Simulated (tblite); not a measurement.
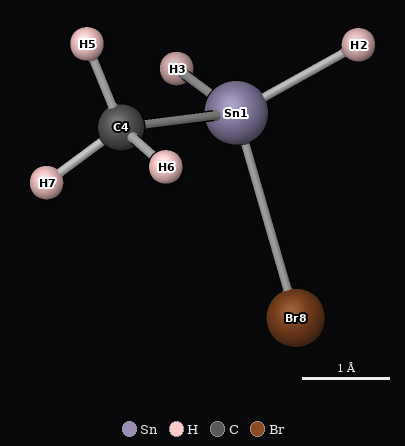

**Figure 1.** The input geometry (ball-and-stick view, seen at a tilt; atoms are numbered from 1 in the order of the input). Sticks mark near contacts. Bond lengths as drawn: Br–Sn 2.50 Å, C–H 1.09 Å, C–Sn 2.16 Å and H–Sn 1.63 Å.

CH5BrSn: frequency calculation

The run: frequency calculation of CH5BrSn, SMILES [H][Sn]([H])([CH3])[Br]. Method and program: IPEA1-xTB, R-SCC (tblite 0.8.0).

The geometry was optimised with IPEA1-xTB.

The input (run.py)
```python
# IPEA1-xTB harmonic vibrations
import json
import numpy as np
from tblite.interface import Calculator
from tblite.interface import symbols_to_numbers
from ase.data import atomic_masses

symbols = list(map(str, np.loadtxt("input.xyz", skiprows=2, usecols=0, dtype=str, ndmin=1)))
numbers = np.array(symbols_to_numbers(symbols))
positions = np.loadtxt("input.xyz", skiprows=2, usecols=(1, 2, 3), ndmin=2) / 0.529177210903

calc = Calculator("IPEA1-xTB", numbers, positions, charge=0, uhf=0)
calc.set("verbosity", 0)
calc.set("accuracy", 0.01)
res = calc.singlepoint()
h = 0.05  # bohr
n = positions.size
H, D = np.zeros((n, n)), np.zeros((n, 3))
for a in range(n):
    g, d = [], []
    for sign in (1, -1):
        x = positions.ravel().copy()
        x[a] += sign * h
        calc.update(x.reshape(-1, 3))
        y = calc.singlepoint()
        g.append(y.get('gradient').ravel())
        d.append(y.get('dipole'))
    H[a], D[a] = (g[0] - g[1]) / (2 * h), (d[0] - d[1]) / (2 * h)
mass = np.repeat(atomic_masses[numbers], 3)
H = (H + H.T) / 2 / np.sqrt(np.outer(mass, mass))
# project out translations and rotations
com = positions - atomic_masses[numbers] @ positions / atomic_masses[numbers].sum()
T = [np.tile(v, len(numbers)) for v in np.eye(3)] + [np.cross(com, v).ravel() for v in np.eye(3)]
U, sv, _ = np.linalg.svd((np.array(T) * np.sqrt(mass)).T)
Q = U[:, (sv > 1e-3 * sv.max()).sum():]
w, V = np.linalg.eigh(Q.T @ H @ Q)
freq = np.sign(w) * np.sqrt(np.abs(w)) * 5140.487
inten = (((Q @ V).T / np.sqrt(mass)) @ D) ** 2
inten = inten.sum(axis=1) * 974.88
print(f"E = {res.get('energy'):.8f} Eh, max gradient {np.abs(res.get('gradient')).max():.2e} Eh/bohr")
print("mode   frequency/cm^-1   IR/(km/mol)")
for i, (v, s) in enumerate(zip(freq, inten), 1):
    print(f"{i:4d} {v:14.2f} {s:14.3f}")
zpe = freq[freq > 0].sum() / 2 / 219474.63
print(f"imaginary modes: {(freq < -10).sum()}, zero-point energy {zpe:.6f} Eh = {zpe * 2625.4996:.4f} kJ/mol")
out = {k: np.asarray(res.get(k)).tolist() for k in ("energy", "gradient", "charges", "dipole", "orbital-energies", "orbital-occupations")}
out.update(symbols=symbols, positions=(positions * 0.529177210903).tolist(), frequencies=freq.tolist(), intensities=inten.tolist(), zpe=zpe)
json.dump(out, open("results.json", "w"))
```

File input.xyz
```
8
SnH2MeBr
Sn     0.594679    -0.666938     0.429367
H      0.544992    -0.857642     2.045971
H      2.115595    -0.851550    -0.123117
C     -0.496630     1.025738    -0.357575
H     -0.078034     1.984895    -0.053420
H     -1.536778     1.006720    -0.025675
H     -0.506645     1.008829    -1.449394
Br    -0.637179    -2.650042    -0.466158
```

Command:
```bash
python run.py
```

The program's output
```
E = -11.61305965 Eh, max gradient 2.99e-05 Eh/bohr
mode   frequency/cm^-1   IR/(km/mol)
   1          89.52          0.052
   2         121.50          2.095
   3         306.60         20.571
   4         374.06         35.216
   5         561.37          9.412
   6         575.42         92.226
   7         629.38        156.465
   8         792.07        287.904
   9         831.84        120.756
  10         844.53        148.233
  11        1445.47          0.223
  12        1604.31          0.149
  13        1610.18          0.001
  14        2304.86       1018.901
  15        2317.09        445.292
  16        3488.12         76.343
  17        3490.46         76.212
  18        3516.03         69.195
imaginary modes: 0, zero-point energy 0.056733 Eh = 148.9517 kJ/mol
```

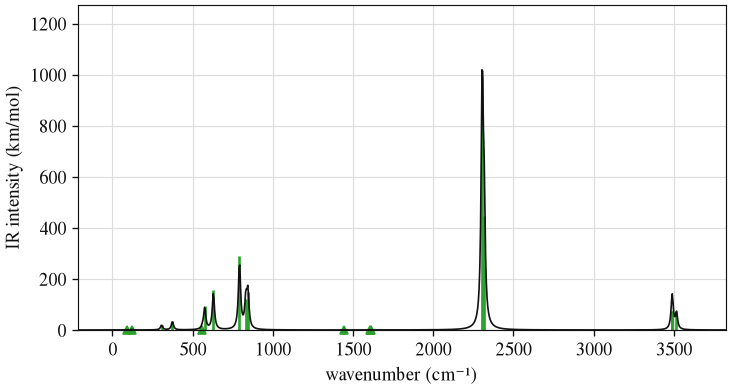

**Figure 2.** Harmonic infrared spectrum, unscaled: sticks (degenerate modes added up, dark ones marked on the axis) with a Lorentzian envelope of 16 cm⁻¹ full width, scaled to the tallest stick. 18 modes from 90 to 3516 cm⁻¹, none imaginary. The strongest line is at 2305 cm⁻¹ (1019 km/mol).

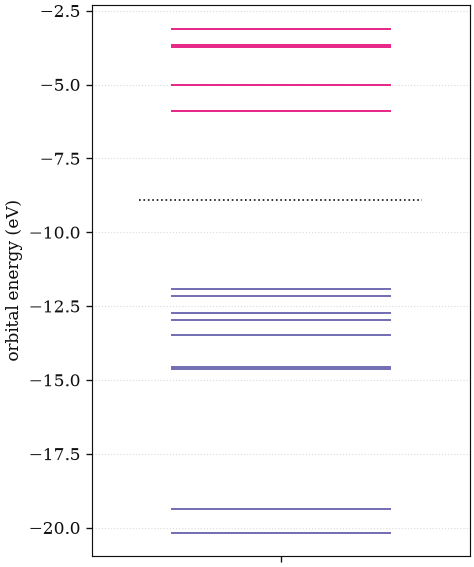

**Figure 3.** Orbital energies near the frontier; the dotted line parts filled from empty levels, and levels within 0.02 eV of each other stand side by side. Highest filled −11.93 eV, lowest empty −5.90 eV, 6.03 eV apart.

Results in brief

```json
{"quantity": "outcome", "value": "converged"}
{"quantity": "total energy", "value": "−11.613060 hartree"}
{"quantity": "basis functions", "value": "33"}
{"quantity": "largest force", "value": "0.002 eV/Å"}
{"quantity": "HOMO", "value": "−11.93 eV"}
{"quantity": "LUMO", "value": "−5.90 eV"}
{"quantity": "zero-point energy", "value": "0.056733 hartree"}
{"quantity": "dipole moment", "value": "3.93 D"}
{"quantity": "wavenumbers, lowest and highest", "value": "90 and 3516 cm⁻¹"}
{"quantity": "hardware", "value": "1 thread of Arm Neoverse V1, 24 GiB of memory available, shared host"}
{"quantity": "peak memory", "value": "0.07 GiB"}
```

Remarks

Settings chosen away from the usual ones: displacement. These settings are looser than, or depart from, a standard set-up, so the numbers are not reference values for this system.

The tblite run behind this (8 atoms in its input) needed 0.36 s of wall time on one thread of Arm Neoverse V1. The machine was shared, so the time is rough.
